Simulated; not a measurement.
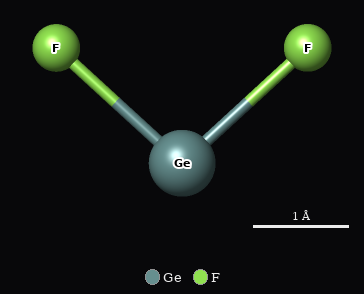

**Figure 1.** The structure as given in the input (ball-and-stick view, seen at a tilt). Sticks mark near contacts. Bond lengths as drawn: F–Ge 1.80 Å.

**Geometry relaxation, with input and output: GeF₂**

System: GeF₂.
Method: RKS wB97X-V/def2-TZVP.

What the program printed:
```
The last accepted step is kept in [file] (removed where the run ends without a failure and the disk answers)
Engine: dft, aarch64-unknown-linux-gnu
Functional definition: wB97X-V
  parameter omega = 0.3/bohr
  parameter cx = 0.167
  parameter cx1 = 0.603
  parameter cx2 = 1.194
  parameter css0 = 0.556
  parameter css1 = -0.257
  parameter cos0 = 1.219
  parameter cos1 = -1.850
  parameter b = 6.0
  parameter c = 0.01
  exchange = spin_sum(e_x_unif_sr(omega)*poly(b97_u_x, 1 - cx, cx1, cx2)) + cx*exact_x_sr(omega) + exact_x_lr(omega)
  correlation = spin_sum(e_c_pw_same_spin*poly(b97_u_same, css0, css1))
      + integral(e_c_pw_opposite_spin*poly(b97_u_opposite, cos0, cos1)) + vv10(b, c)
701 factors; their error is unknown
142 factors; integrals over basis functions are off by at most 2.5e-6 eV
mean field evaluation 1: about -61944.8525 eV, gradient 5.2e1 eV
mean field evaluation 2: about -61941.2358 eV, gradient 7.8e1 eV
mean field evaluation 4: about -61949.1870 eV, gradient 5.5e-1 eV
mean field evaluation 8: about -61949.3814 eV, gradient 3.4e-2 eV
mean field -61949.38135875 eV, -2276.5977741351 hartree, gradient 7.3e-5 eV, S^2 0.000000; 0 other end points of the search recorded, 0 dependent functions left out
the calculation of the forces begins
reference -61949.38135768 eV, -2276.5977740961 hartree; 25, 25 occupied and 85, 85 virtual orbitals, 701 factors
relax step   1: F+E_penalty+E_count = -61949.38135875 eV  Δ(F+E_penalty+E_count) = +0.000e0 eV  max|allowed force component| = 1.951e0 eV/Å  Δτ_max = 0.0000 Å  (28 SCF iters, accepted)
these checks for a lower state are left out or cut short: starts, cluster_reference, orbital_swaps, neighbouring_geometries, increment
701 factors; their error is unknown
142 factors; integrals over basis functions are off by at most 2.5e-6 eV
mean field evaluation 16: about -61949.2323 eV, gradient 3.0e0 eV
mean field -61949.44301587 eV, -2276.6000399926 hartree, gradient 2.0e-5 eV, S^2 0.000000; 0 other end points of the search recorded, 0 dependent functions left out
the calculation of the forces begins
reference -61949.44301481 eV, -2276.6000399535 hartree; 25, 25 occupied and 85, 85 virtual orbitals, 701 factors
relax step   2: F+E_penalty+E_count = -61949.44301587 eV  Δ(F+E_penalty+E_count) = -6.166e-2 eV  max|allowed force component| = 7.854e-1 eV/Å  Δτ_max = 0.0358 Å  (31 SCF iters, accepted)
these checks for a lower state are left out or cut short: starts, cluster_reference, orbital_swaps, neighbouring_geometries, increment
701 factors; their error is unknown
142 factors; integrals over basis functions are off by at most 2.5e-6 eV
mean field -61949.45960409 eV, -2276.6006495985 hartree, gradient 1.8e-5 eV, S^2 0.000000; 0 other end points of the search recorded, 0 dependent functions left out
the calculation of the forces begins
reference -61949.45960303 eV, -2276.6006495595 hartree; 25, 25 occupied and 85, 85 virtual orbitals, 701 factors
relax step   3: F+E_penalty+E_count = -61949.45960409 eV  Δ(F+E_penalty+E_count) = -1.659e-2 eV  max|allowed force component| = 2.989e-2 eV/Å  Δτ_max = 0.0227 Å  (32 SCF iters, accepted)
these checks for a lower state are left out or cut short: starts, cluster_reference, orbital_swaps, neighbouring_geometries, increment
701 factors; their error is unknown
142 factors; integrals over basis functions are off by at most 2.5e-6 eV
mean field evaluation 32: about -61949.2643 eV, gradient 2.0e-1 eV
mean field -61949.45969125 eV, -2276.6006528016 hartree, gradient 1.2e-5 eV, S^2 0.000000; 0 other end points of the search recorded, 0 dependent functions left out
the calculation of the forces begins
reference -61949.45969019 eV, -2276.6006527627 hartree; 25, 25 occupied and 85, 85 virtual orbitals, 701 factors
relax step   4: F+E_penalty+E_count = -61949.45969125 eV  Δ(F+E_penalty+E_count) = -8.716e-5 eV  max|allowed force component| = 7.012e-3 eV/Å  Δτ_max = 0.0029 Å  (32 SCF iters, accepted)
these checks for a lower state are left out or cut short: starts, cluster_reference, orbital_swaps, neighbouring_geometries, increment
701 factors; their error is unknown
142 factors; integrals over basis functions are off by at most 2.5e-6 eV
mean field -61949.45969433 eV, -2276.6006529146 hartree, gradient 4.2e-5 eV, S^2 0.000000; 0 other end points of the search recorded, 0 dependent functions left out
the calculation of the forces begins
reference -61949.45969327 eV, -2276.6006528756 hartree; 25, 25 occupied and 85, 85 virtual orbitals, 701 factors
relax step   5: F+E_penalty+E_count = -61949.45969433 eV  Δ(F+E_penalty+E_count) = -3.073e-6 eV  max|allowed force component| = 7.391e-5 eV/Å  Δτ_max = 0.0006 Å  (22 SCF iters, accepted)
```

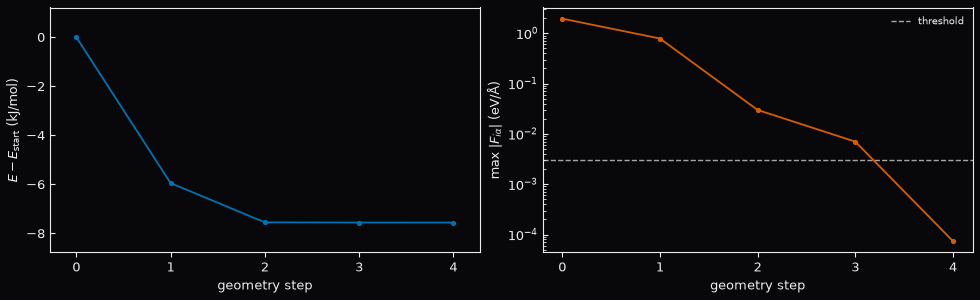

**Figure 2.** Progress of the relaxation, step by step (the first geometry is step 0 here and step 1 in the log).

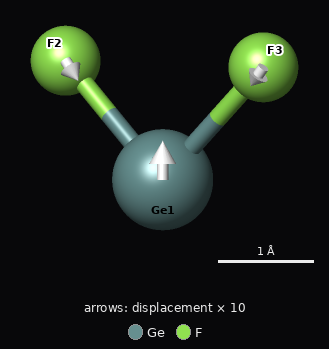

**Figure 3.** The starting structure with the displacements as white arrows, magnified 10 times (ball-and-stick view, seen at a tilt). The two geometries are laid on each other by the best rigid fit. Ge1 moves most after the best rigid fit: 0.041 Å. Largest moves by element: Ge 0.041 Å, F 0.027 Å. Among the contacts that change: Ge1–F2 1.800 → 1.745 Å. Among the angles that change: F2–Ge1–F3 94.7° → 96.9°. After 4 geometry steps the energy has fallen by 7.56 kJ/mol. The largest force component goes from 2 to under 0.0001 eV/Å. (Atoms are counted from 1 in the order of the input.)

```
701 factors; their error is unknown
142 factors; integrals over basis functions are off by at most 2.5e-6 eV
mean field -61949.45969433 eV, -2276.6006529146 hartree, gradient 4.2e-5 eV, S^2 0.000000; 1 other end points of the search recorded, 0 dependent functions left out
the calculation of the forces begins
reference -61949.45969327 eV, -2276.6006528756 hartree; 25, 25 occupied and 85, 85 virtual orbitals, 701 factors
Total energy: -61949.45969327 eV, -2276.6006528756 hartree
Atom 0 at     0.004928    -0.007530    -0.771173 Å, force     0.000005     0.000000     0.000011 eV/Å
Atom 1 at     1.303590    -0.018656     0.394157 Å, force    -0.000074     0.000001    -0.000008 eV/Å
Atom 2 at    -1.308528     0.026186     0.377015 Å, force     0.000069    -0.000001    -0.000003 eV/Å
Dipole moment:     0.003304    -0.005044    -0.516605 e Å
```

Trajectory as extended XYZ (Å, eV, eV/Å), 5 frames, from step=1 to step=5:
```
3
Properties=species:S:1:pos:R:3:forces:R:3 step=1 energy=-61949.38136
Ge    0.0045   -0.0079   -0.8123    0.0133   0.0186   1.9508
F     1.3208   -0.0187    0.4151   -0.8859   0.0057  -0.9925
F    -1.3253    0.0267    0.3972    0.8727  -0.0243  -0.9584
3
Properties=species:S:1:pos:R:3:forces:R:3 step=2 energy=-61949.44302
Ge    0.0046   -0.0076   -0.7766    0.0097   0.0074   0.7854
F     1.3294   -0.0191    0.3972   -0.5163   0.0050  -0.4024
F    -1.3340    0.0266    0.3794    0.5067  -0.0124  -0.3830
3
Properties=species:S:1:pos:R:3:forces:R:3 step=3 energy=-61949.45960
Ge    0.0049   -0.0075   -0.7695   -0.0003   0.0001   0.0088
F     1.3070   -0.0187    0.3933   -0.0296   0.0005  -0.0045
F    -1.3119    0.0262    0.3762    0.0299  -0.0006  -0.0043
3
Properties=species:S:1:pos:R:3:forces:R:3 step=4 energy=-61949.45969
Ge    0.0049   -0.0075   -0.7707   -0.0001  -0.0001  -0.0070
F     1.3041   -0.0187    0.3939   -0.0012   0.0001   0.0035
F    -1.3091    0.0262    0.3768    0.0013   0.0000   0.0035
3
Properties=species:S:1:pos:R:3:forces:R:3 step=5 energy=-61949.45969
Ge    0.0049   -0.0075   -0.7712    0.0000   0.0000   0.0000
F     1.3036   -0.0187    0.3942   -0.0001   0.0000   0.0000
F    -1.3085    0.0262    0.3770    0.0001   0.0000   0.0000
```

This output came from the following input.

Input:
```yaml
crystal:
  periodic: [false, false, false]
  atoms:
    - { symbol: Ge, position_ang: [0.0045, -0.00792, -0.81234] }
    - { symbol: F, position_ang: [1.32081, -0.01875, 0.41514] }
    - { symbol: F, position_ang: [-1.32532, 0.02667, 0.3972] }
basis:
  gaussian: { orbitals: def2-TZVP }
hamiltonian:
  xc: { name: wB97X-V }
output:
  forces: true
relax:
  f_tol: 0.003
  max_steps: 120
```

Run as:
```bash
dft run input.yaml --threads 1 --pin off --max-ram 2560MiB --backend cpu --events-out ev --progress --plain --runs-dir out
```

Key numbers:

```csv
quantity,value
outcome,converged
total energy,−61949.4597 eV
mean-field energy,−61949.4597 eV
largest force (length of the vector) at the end,under 0.001 eV/Å
hardware,"1 thread of Arm Neoverse V2, 24 GiB of memory available, shared host"
wall time,36 s
peak memory,0.22 GiB
```
